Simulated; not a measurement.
# In2Se2 monolayer in a perpendicular field

What dipole does a perpendicular field induce in the In2Se2 monolayer, and does the gap follow? A positive field points along +c.

Program: an electronic-structure code. Level of theory: plane-wave DFT, PBEsol-D3(BJ), built-in PAW, in the first sound run; inputs show where later runs differ. Results are calculated unless marked as measured.

## Step 1: Set-up

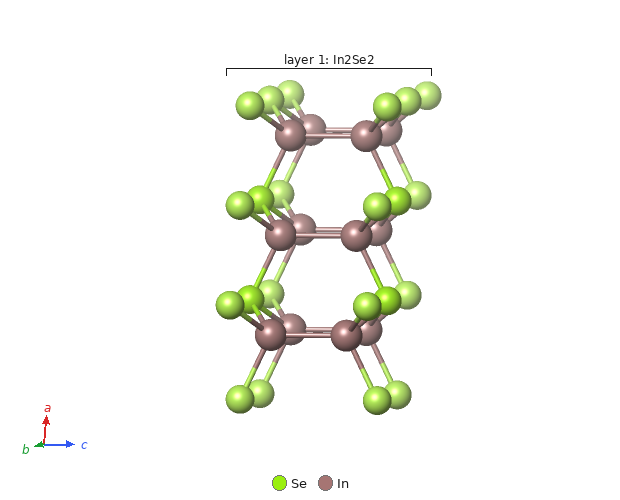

The cell as given, from the side, with the c axis across the page (selenium green, indium brown). 2×1×1 cells are drawn. Some periodic images of atoms are drawn too.

The cell holds 4 atoms: 2 Se and 2 In. Cell: a = 4.134 Å, b = 4.134 Å, c = 23.143 Å, α = 90.0°, β = 90.0°, γ = 120.0°. Vacuum lies along c.

## Step 2: Relaxing the slab

The starting cell is a guess, so the in-plane lattice and the atoms are relaxed first, with the slab cut off from its images along the normal. The program lengthens the vector along the normal by itself, so c and the volume that it reports differ from the typed ones.

The input, input.yaml:

```yaml
crystal:
  lattice:
    - [4.134, 0.0, 0.0]
    - [-2.067, 3.5801490192, 0.0]
    - [0.0, 0.0, 23.1429094641]
  atoms:
    - { symbol: Se, position: [0.3333333333, 0.6666666667, 0.3888880097] }
    - { symbol: In, position: [0.0, 0.0, 0.438642114] }
    - { symbol: In, position: [0.0, 0.0, 0.561357886] }
    - { symbol: Se, position: [0.3333333333, 0.6666666667, 0.6111119903] }
  periodic: [true, true, false]
kpoints:
  mp_grid: { grid: [12, 12, 1] }
hamiltonian:
  xc: pbesol
  dispersion: d3bj
scf:
  occupations: { method: fermi_dirac, width: 0.05 }
  convergence: { dr2_threshold: 1.0e-09 }
relax:
  f_tol: 0.004
  max_steps: 90
  cell: {}
output:
  write_potential: true
  write_density: true
  volumetric_format: npy
```

The run is started by

```bash
$ dft run input.yaml --threads 4 --pin off --max-ram 6144MiB --backend cpu --events-out ev --progress --plain --runs-dir out
```

Numbers of over 12 decimals in the logs are rounded to 6 here.

What it wrote:

```text
Warning: crystal.periodic: the lattice vector that does not repeat stood 0.000° off the slab's normal, 23.143 Å along it as the deck builds it. The run solves the slab on a vector along the normal, 34.086 Å long, with every atom where it was (on the deck's vector they left 18.00 Å outside them, and the widest stretch free of ions among them is 2.84 Å). A fractional position that the run reports is one of the run's ce [...]
Warning: relax.cell: scf.convergence.dr2_threshold = 1e-9 eV is looser than the 1.74438096819e-10 eV advised for a relaxation that steers and ends on the stress (1e-10 eV for each atom of the cell: 4, times the square of relax.cell.stress_2d_tol = 0.05 N/m over 15.1 Å (the atoms' height at the walk's start and 5 Å past either face), 3.302e-2 GPa, over a crystal's default 0.05). What an SCF threshold leaves in a stress goes as its square root, and in the free energy as the threshold itself, and one threshold admits the most on a small cell: [figures from the program's tests cut] Set scf.convergence.dr2_threshold to 1.74438096819e-10 eV or tighter. [rest of the remark cut]
crystal.periodic: the lattice vector that does not repeat stood 0.000° off the slab's normal, 23.143 Å along it as the deck builds it. The run solves the slab on a vector along the normal, 34.086 Å long, with every atom where it was (on the deck's vector they left 18.00 Å outside them, and the widest stretch free of ions among them is 2.84 Å). A fractional position that the run reports is one of the run's cell, which [...]
Engine: dft, aarch64-unknown-linux-gnu
Pseudopotentials: kind: paw
Pseudopotential: Se, paw, valence charge 16, recommended cutoff 420 eV (normal), Se.paw
Pseudopotential: In, paw, valence charge 13, recommended cutoff 420 eV (normal), In.paw
Functional definition: PBEsol
  exchange = pbesol_x
  correlation = pbesol_c
Crystal: 4 atoms, lattice volume = 504.482 Å³
Basis set: ecut = 420 eV, 9749 PW (Γ), exchange–correlation on 60×60×480 points (8 copies of the dense FFT grid, shifted against one another)
Bands: 35, of which v1, the nominal top of the filled ones, is band 29 counted from 1 (28 counted from 0)
Symmetry: 12 space group operations
Space group: P-6m2 (ITA 187), of the structure as read, at distance tolerance 8.0e-5 Å
k-points: 19 of 144 (time reversal used)
Non-local potential: Se, projectors of the file, l = 0: 2, l = 1: 2, l = 2: 3, l = 3: 1
Non-local potential: In, projectors of the file, l = 0: 2, l = 1: 2, l = 2: 2, l = 3: 2
PAW form: soft (Blöchl's): semilocal exchange-correlation on the pseudo side does not see the compensation charge
PAW frozen core: Se, regenerated for the run's functional, and the local potential with it (the file was generated under x = pbe(κ = 0.804, μ = 0.219515), c = pbe(β = 0.066725))
PAW frozen core: In, regenerated for the run's functional, and the local potential with it (the file was generated under x = pbe(κ = 0.804, μ = 0.219515), c = pbe(β = 0.066725))
PAW one-centre angular grid: Se, 590 points (default); XC on 64 Gauss nodes
PAW one-centre angular grid: In, 590 points (default); XC on 64 Gauss nodes
Initial density: superposition of atomic densities (neutral atoms: chi_scale 0, normalization atom), corrected by the library's trained network
Initial wavefunctions: pseudopotential atomic-orbital guess
Functional: x = pbesol(κ = 0.804, μ = 0.123457), c = pbesol(β = 0.046)
SCF iter   1: F=—  HF=-21901.806018 eV  |F-HF|=—  |Δ(HF+E_count)|=         —  Δρ=2.22e-3  dr2=5.51e-2  ethr=1.77e-3  ⟨swp⟩=12.6  Hψ=3932  notcnv=0
preconditioner: auto → Resta (q_TF=auto, 1.902 Å⁻¹)  ε∞=1.6  [insulator: Δε(μ)=0.866 eV  Ē_g=13.724 eV  σ=0.050 eV  W_gap=1.00  n_scr=62 (ndim 8)  ℏωp=10.2 eV  f_vac=0.745  D(μ)=0.00/eV (n_scr^D=0)  ε∞_Penn≈1.6  vacuum switching on, ρ_ref=1.4e-2 e/Å³]
SCF iter   2: F=—  HF=-21901.798490 eV  |F-HF|=—  |Δ(HF+E_count)|=   7.53e-3  Δρ=9.48e-4  dr2=1.95e-2  ethr=9.50e-5  ⟨swp⟩=3.7  Hψ=1463  notcnv=0  defer=19
SCF iter   3: F=—  HF=-21901.795065 eV  |F-HF|=—  |Δ(HF+E_count)|=   3.43e-3  Δρ=4.22e-4  dr2=1.20e-3  ethr=3.36e-5  ⟨swp⟩=3.2  Hψ=1094  notcnv=0  defer=19
SCF iter   4: F=—  HF=-21901.795270 eV  |F-HF|=—  |Δ(HF+E_count)|=   2.05e-4  Δρ=1.55e-4  dr2=1.20e-4  ethr=2.07e-6  ⟨swp⟩=2.5  Hψ=1068  notcnv=0  defer=19
SCF iter   5: F=—  HF=-21901.795376 eV  |F-HF|=—  |Δ(HF+E_count)|=   1.05e-4  Δρ=3.64e-5  dr2=7.02e-6  ethr=2.07e-7  ⟨swp⟩=3.3  Hψ=1296  notcnv=0  defer=19
SCF iter   6: F=—  HF=-21901.795379 eV  |F-HF|=—  |Δ(HF+E_count)|=   3.15e-6  Δρ=8.86e-6  dr2=3.66e-7  ethr=1.21e-8  ⟨swp⟩=2.9  Hψ=1226  notcnv=0  defer=19
SCF iter   7: F=—  HF=-21901.795417 eV  |F-HF|=—  |Δ(HF+E_count)|=   3.86e-5  Δρ=2.24e-6  dr2=2.27e-8  ethr=6.31e-10  ⟨swp⟩=2.9  Hψ=1362  notcnv=0  defer=19
SCF iter   8: F=—  HF=-21901.795417 eV  |F-HF|=—  |Δ(HF+E_count)|=   1.55e-8  Δρ=6.10e-7  dr2=1.59e-9  ethr=3.92e-11  ⟨swp⟩=3.6  Hψ=1641  notcnv=0  defer=19
SCF iter   9: F=-21901.795417 eV  HF=-21901.795417 eV  |F-HF|=1.20e-10  |Δ(HF+E_count)|=   6.90e-9  Δρ=1.44e-7  dr2=1.68e-10  ethr=1.72e-12  ⟨swp⟩=10.4  Hψ=4370  notcnv=0
SCF 1 converged in 9 iterations: F = -21901.795417 eV  dr2 = 1.68e-10
  greatest PAW one-centre occupation: 1.000 electrons in one spin orbital (limit 2), on the Se atom at site 3 (counted from 0), in its partial waves of l = 2
relax step   1: F+E_penalty+E_count = -21901.79541746 eV  Δ(F+E_penalty+E_count) = +0.000e0 eV  max|allowed force component| = 5.838e-1 eV/Å  Δτ_max = 0.0000 Å  P = -2.065 N/m  Ω = 504.482 Å³  fix = [c, alpha, beta]  reactions: c -0.000 N/m  (9 SCF iters, accepted)
Crystal: 4 atoms, lattice volume = 472.061 Å³
Basis set: ecut = 420 eV, 9305 PW (Γ), exchange–correlation on 60×60×480 points (8 copies of the dense FFT grid, shifted against one another)
Initial density: handed on by an earlier stage of this run
Initial wavefunctions: those handed on with the density
iter 1 solved again at ethr=1.15e-4 eV; its pass at ethr=3.10e-3 eV (dr2=6.64e-2 eV) is discarded
SCF iter   1: F=—  HF=-21901.694818 eV  |F-HF|=—  |Δ(HF+E_count)|=         —  Δρ=4.10e-3  dr2=6.70e-2  ethr=1.15e-4  ⟨swp⟩=2.5  Hψ=4725  notcnv=0
preconditioner: auto → Resta (q_TF=auto, 1.924 Å⁻¹)  ε∞=1.6  [insulator: Δε(μ)=1.882 eV  Ē_g=13.856 eV  σ=0.050 eV  W_gap=1.00  n_scr=62 (ndim 8)  ℏωp=10.5 eV  f_vac=0.743  D(μ)=0.00/eV (n_scr^D=0)  ε∞_Penn≈1.6  vacuum switching on, ρ_ref=1.4e-2 e/Å³]
SCF iter   2: F=—  HF=-21901.677317 eV  |F-HF|=—  |Δ(HF+E_count)|=   1.75e-2  Δρ=2.21e-3  dr2=2.17e-2  ethr=1.15e-4  ⟨swp⟩=2.9  Hψ=917  notcnv=0
[...]
SCF iter   4: F=—  HF=-21901.901594 eV  |F-HF|=—  |Δ(HF+E_count)|=   1.13e-4  Δρ=1.54e-4  dr2=4.73e-4  ethr=1.88e-6  ⟨swp⟩=2.7  Hψ=1073  notcnv=0
SCF iter   5: F=—  HF=-21901.901525 eV  |F-HF|=—  |Δ(HF+E_count)|=   6.97e-5  Δρ=5.23e-5  dr2=2.86e-5  ethr=8.15e-7  ⟨swp⟩=2.4  Hψ=903  notcnv=0
SCF iter   6: F=—  HF=-21901.901522 eV  |F-HF|=—  |Δ(HF+E_count)|=   2.50e-6  Δρ=1.23e-5  dr2=8.73e-7  ethr=4.93e-8  ⟨swp⟩=3.2  Hψ=1300  notcnv=0
SCF iter   7: F=—  HF=-21901.901562 eV  |F-HF|=—  |Δ(HF+E_count)|=   3.93e-5  Δρ=3.39e-6  dr2=4.62e-8  ethr=1.50e-9  ⟨swp⟩=3.1  Hψ=1336  notcnv=0
SCF iter   8: F=—  HF=-21901.901562 eV  |F-HF|=—  |Δ(HF+E_count)|=   3.54e-8  Δρ=7.08e-7  dr2=2.35e-9  ethr=7.97e-11  ⟨swp⟩=3.0  Hψ=1368  notcnv=0
SCF iter   9: F=-21901.901562 eV  HF=-21901.901562 eV  |F-HF|=6.18e-10  |Δ(HF+E_count)|=  2.73e-10  Δρ=3.17e-7  dr2=5.27e-10  ethr=1.72e-12  ⟨swp⟩=10.7  Hψ=4665  notcnv=0
SCF 3 converged in 9 iterations: F = -21901.901562 eV  dr2 = 5.27e-10
relax step   3: F+E_penalty+E_count = -21901.90156156 eV  Δ(F+E_penalty+E_count) = -1.061e-1 eV  max|allowed force component| = 1.045e-1 eV/Å  Δτ_max = 0.0622 Å  P = -1.669 N/m  Ω = 484.499 Å³  energy of the carried Pulay correction = +8.304e-4 eV  fix = [c, alpha, beta]  reactions: c -0.000 N/m  (9 SCF iters, accepted)
[...]
relax step   4: F+E_penalty+E_count = -21901.93921798 eV  Δ(F+E_penalty+E_count) = -3.766e-2 eV  max|allowed force component| = 2.223e-1 eV/Å  Δτ_max = 0.0446 Å  P = -0.203 N/m  Ω = 460.157 Å³  energy of the carried Pulay correction = +1.923e-3 eV  fix = [c, alpha, beta]  reactions: c -0.000 N/m  (8 SCF iters, accepted)
[...]
relax step   5: F+E_penalty+E_count = -21901.94170499 eV  Δ(F+E_penalty+E_count) = -2.487e-3 eV  max|allowed force component| = 4.687e-2 eV/Å  Δτ_max = 0.0089 Å  P = -0.088 N/m  Ω = 461.407 Å³  energy of the carried Pulay correction = +1.864e-3 eV  fix = [c, alpha, beta]  reactions: c -0.000 N/m  (7 SCF iters, accepted)
[...]
relax step   6: F+E_penalty+E_count = -21901.94193060 eV  Δ(F+E_penalty+E_count) = -2.256e-4 eV  max|allowed force component| = 4.148e-3 eV/Å  Δτ_max = 0.0037 Å  P = +0.009 N/m  Ω = 460.614 Å³  energy of the carried Pulay correction = +1.901e-3 eV  fix = [c, alpha, beta]  reactions: c +0.000 N/m  (7 SCF iters, accepted)
[...]
relax step   7: F+E_penalty+E_count = -21901.94193019 eV  Δ(F+E_penalty+E_count) = +4.090e-7 eV  max|allowed force component| = 2.851e-3 eV/Å  Δτ_max = 0.0007 Å  P = -0.008 N/m  Ω = 460.629 Å³  energy of the carried Pulay correction = +1.901e-3 eV  fix = [c, alpha, beta]  reactions: c -0.000 N/m  (5 SCF iters, accepted)
Basis set: ecut = 420 eV, 9113 PW (Γ), exchange–correlation on 54×54×480 points (8 copies of the dense FFT grid, shifted against one another)
Initial wavefunctions: pseudopotential atomic-orbital guess (no wavefunctions were taken with the density)
iter 1 solved again at ethr=1.82e-7 eV; its pass at ethr=3.10e-3 eV (dr2=1.06e-4 eV) is discarded
SCF iter   1: F=—  HF=-21901.940181 eV  |F-HF|=—  |Δ(HF+E_count)|=         —  Δρ=5.67e-5  dr2=2.57e-6  ethr=1.82e-7  ⟨swp⟩=6.1  Hψ=6870  notcnv=0
preconditioner: auto → Resta (q_TF=auto, 1.932 Å⁻¹)  ε∞=1.6  [insulator: Δε(μ)=1.844 eV  Ē_g=13.909 eV  σ=0.050 eV  W_gap=1.00  n_scr=62 (ndim 8)  ℏωp=10.7 eV  f_vac=0.738  D(μ)=0.00/eV (n_scr^D=0)  ε∞_Penn≈1.6  vacuum switching on, ρ_ref=1.4e-2 e/Å³]
SCF iter   2: F=—  HF=-21901.940223 eV  |F-HF|=—  |Δ(HF+E_count)|=   4.16e-5  Δρ=2.67e-5  dr2=5.92e-7  ethr=4.43e-9  ⟨swp⟩=2.1  Hψ=1170  notcnv=0
SCF iter   3: F=—  HF=-21901.940223 eV  |F-HF|=—  |Δ(HF+E_count)|=   4.91e-7  Δρ=6.53e-6  dr2=3.08e-8  ethr=1.02e-9  ⟨swp⟩=2.3  Hψ=1064  notcnv=0
SCF iter   4: F=-21901.940223 eV  HF=-21901.940223 eV  |F-HF|=3.57e-10  |Δ(HF+E_count)|=   3.68e-8  Δρ=4.61e-7  dr2=7.56e-10  ethr=1.72e-12  ⟨swp⟩=14.9  Hψ=6298  notcnv=0
SCF 8 converged in 4 iterations: F = -21901.940223 eV  dr2 = 7.56e-10
relax step   8: F+E_penalty+E_count = -21901.94022310 eV  Δ(F+E_penalty+E_count) = +1.707e-3 eV  max|allowed force component| = 2.455e-3 eV/Å  Δτ_max = 0.0000 Å  P = -0.014 N/m  Ω = 460.629 Å³  fix = [c, alpha, beta]  reactions: c -0.000 N/m  stress off target by 1.35e-2 N/m on what of the cell is left free  SCF on the basis re-selected at this cell (its energy is not comparable with the rows above)  (4 SCF iters)
basis re-selected at this cell: Δ(F+E_penalty+E_count) = +1.707e-3 eV, ΔP = -0.006 N/m vs the last step (what re-selecting the basis moved, of the pressure what is left beyond the Pulay correction that the steps carried, after the strain that the cell walked since its last selection, with what the two solves' SCF thresholds leave and, on support functions, any second-order correction that the steps lacked; it is no measure of the basis error at this ecutwfc). The dense FFT grid was sized anew with the basis: this SCF ran on 27×27×240 points, the steps before it on 30×30×240, so part of this shift can come from that change (see relax.cell in the input reference). [rest of the remark cut]
SCF converged after 4 iterations
Free energy (F): -21901.940223 eV
Harris-Foulkes:  -21901.940223 eV  (|F-HF|=3.57e-10)
Internal energy: -21901.940223 eV  (E = F + TS)
E sigma→0 (E₀):  -21901.940223 eV
Fermi energy:    -5.055035 eV
--- Per-component energies (eV) ---
  E_band       = -1637.010568
  E_kinetic    = 724.230526
  E_local      = -141719.817162  (includes V_loc(G=0)·N_el)
  E_nonlocal   = -448.541193
  E_hartree    = 70186.491098
  E_xc         = -633.230941
  E_vxc        = -395.393968  (∫ρ·V_xc dr)
  E_paw        = -11904.108050  (= ΣΔE_a)
  E_vpaw       = -170.471728  (= ΣTr[D̂ρ^β])
  E_aug_tail   = -0.001147  (compensation charges beyond the density's cutoff)
  E_ewald      = 61891.381755
  E_disp       = -0.833816  (pairwise vdW)
  E_core_change = 2.488706  (= ΣΔE_core)
  E_smearing   = -0.000000  (= −TS)
  E_closure    = 0.000000  (closes the sum)
  Σ components = -21901.940223   (vs F -21901.940223, Δ=0.00e0)
--- Forces (eV/Å), atoms counted from 1 ---
  atom   1  Se    -0.00000000     0.00000000     0.00245511
  atom   2  In     0.00000000    -0.00000000    -0.00197611
  atom   3  In     0.00000000    -0.00000000     0.00197611
  atom   4  Se    -0.00000000     0.00000000    -0.00245511
  max |Σ_I F_I| component: 9.25e-18 eV/Å
--- 2D stress c σ (N/m, compression-positive) ---
       -0.013539       0.000000      -0.000000
        0.000000      -0.013539      -0.000000
       -0.000000      -0.000000      -0.000000
  P = ½ c Tr σ = -0.0135 N/m
--- Band table (eV; the first three rows and the last of 19) ---
  k-point 0: bands = [... 25 lower, -6.3713, -6.2931, -6.2931, -6.1420, -4.2161, -3.0409, -0.7727 (-0.7727°), -0.7727 (-0.7727°), ... 2 higher]
  k-point 1: bands = [... 25 lower, -6.7339, -6.4659, -6.3765, -6.0916, -3.8250, -2.6242, -1.2193 (-1.2193°), -0.7006 (-0.7006°), ... 2 higher]
  k-point 2: bands = [... 25 lower, -7.4402, -6.7056, -6.5894, -6.0603, -3.2593, -2.4077, -1.4266 (-1.4266°), -0.6241 (-0.6242°), ... 2 higher]
  k-point 18: bands = [... 25 lower, -8.8837, -7.8224, -7.3301, -7.1426, -3.5531, -2.7311, -1.9809, -1.0319, ... 2 higher]
  ° read free of the cell's end (the report's vacuum.weakly_bound_levels)
--- Relaxed structure (7 steps of the walk, 6 accepted, 1 SCFs on fresh bases) ---
  F+E_penalty+E_count = -21901.94022310 eV   max|allowed force component| = 2.455e-3 eV/Å   (the final SCF, on the basis selected at the relaxed cell)
  cell:  # Å, volume = 460.6291 Å³
    - [3.950240, 0, 0]
    - [-1.975120, 3.421009, 0]
    - [0, 0, 34.085819]
  atoms:
    - { symbol: Se, position: [0.333333, 0.666667, 0.260930] }
    - { symbol: In, position: [-3.6895381558051594e-17, -7.379076312256554e-17, 0.299093] }
    - { symbol: In, position: [-3.711948674598394e-17, -7.423897349843022e-17, 0.379867] }
    - { symbol: Se, position: [0.333333, 0.666667, 0.418030] }
```

Wall time 55 s (4 threads of Arm Neoverse V2, shared host); peak memory 0.92 GiB.

Relaxation path:

```tsv
step	energy less that of the first step (eV)	largest force component (eV/Å)	volume (Å³)
1	0.0000	0.5838	504.48
2	0.1219	2.5383	472.06
3	-0.1061	0.1045	484.50
4	-0.1438	0.2223	460.16
5	-0.1463	0.0469	461.41
6	-0.1465	0.0041	460.61
7	-0.1465	0.0029	460.63
8*	-0.1448	0.0025	460.63
```

Relaxation steps marked * repeat the geometry before them on a plane-wave basis chosen anew for their cell, so energy and pressure can jump there. Relaxation step 2 was tried and not accepted.

The run keeps the 12 symmetry operations that it works with, so distortions that break them were not tested.

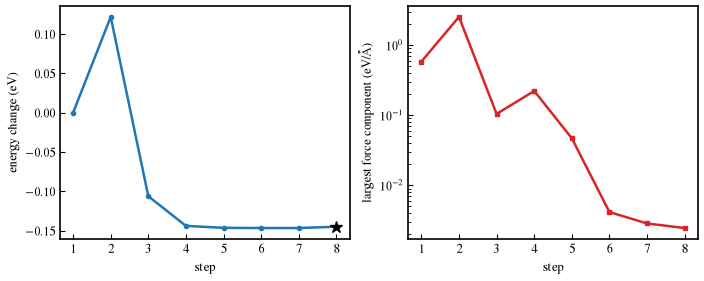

Energy and largest force along the relaxation. Stars mark steps on a basis chosen anew.

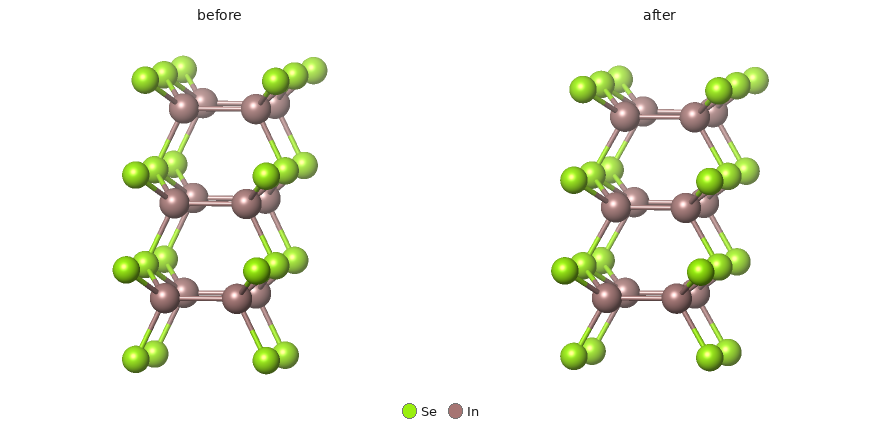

Before and after, at one scale.

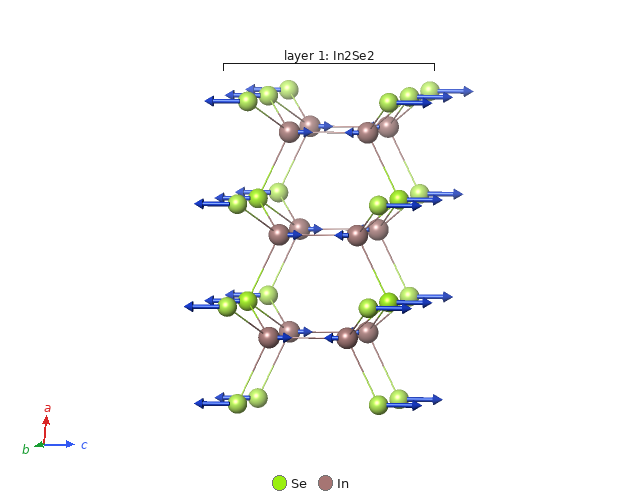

Displacements in the relaxation, exaggerated, measured against the changing cell; the longest in the cell stands for 0.11 Å. 2×1×1 cells are drawn. Some periodic images of atoms are drawn too.

```tsv
cell as run	before	after	change
a (Å)	4.134	3.950	-4.4 %
b (Å)	4.134	3.950	-4.4 %
```

The atoms that moved most (Å, along periodic axes as changes of fractional coordinates times the final cell, across vacuum about the mean position):

```tsv
atom	dx	dy	dz	length
Se4	0.000	0.000	0.106	0.106
Se1	0.000	0.000	-0.106	0.106
In3	0.000	0.000	-0.043	0.043
In2	0.000	0.000	0.043	0.043
```

The relaxed structure:

```xyz
4
Lattice="3.9502 0.0000 0.0000 -1.9751 3.4210 0.0000 0.0000 0.0000 34.0858" Properties=species:S:1:pos:R:3
Se    0.0000    2.2807    8.8940
In    0.0000    0.0000   10.1948
In    0.0000    0.0000   12.9481
Se    0.0000    2.2807   14.2489
```

This step gave:

| Quantity | Value |
| --- | --- |
| gap on the k-mesh | 1.844 eV |

The lattice constant a goes from 4.134 to 3.950 Å.

(Part 1 of 3 ends here.)

[Logs are printed without paths, hosts, clocks, repeated set-up lines and the standing remarks that a program may print on its own settings, such as how far it seeks lower states.]

[Hosts, paths, dates, database ids (printed as entryN), source tags and the programs' standing remarks are cut or masked in the printed files.]

[Maps of the electrostatic potential energy from the program leave out the sawtooth potential of an applied field or a dipole correction, so their vacuum need not be flat; planar profiles and work functions include it.]
